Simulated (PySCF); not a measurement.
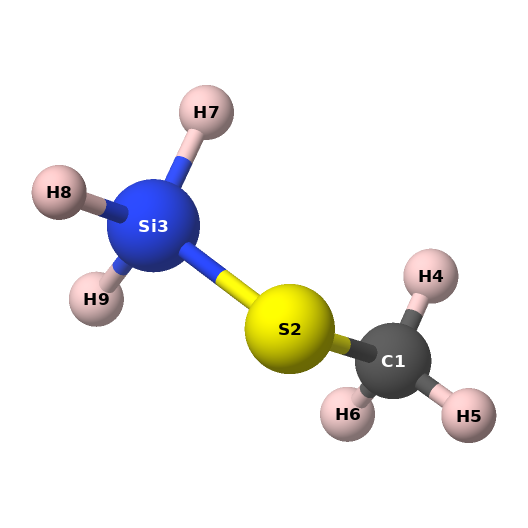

The computed structure is the end point of a PBE0-D3(BJ)/def2-SVP optimisation. No frequency run is at hand to confirm it as a minimum. Level of theory: delta-SCF UKS SCAN, pcX-2 on the ionised atom, pcseg-1 elsewhere, spin-free X2C (PySCF 2.14.0).

Give the core-electron binding energies (to vacuum; p and d levels without spin–orbit splitting) of C1 1s, S2 1s, S2 2p, Si3 1s, Si3 2p.

| atom | level | binding energy (eV) |
| --- | --- | --- |
| C1 | 1s | 291.5 |
| S2 | 1s | 2476.8 |
| S2 | 2p | 169.4 |
| Si3 | 1s | 1847.0 |
| Si3 | 2p | 107.4 |

The PySCF run behind this (9 atoms in its input) took 15 s (wall time) on one thread (processor not recorded).
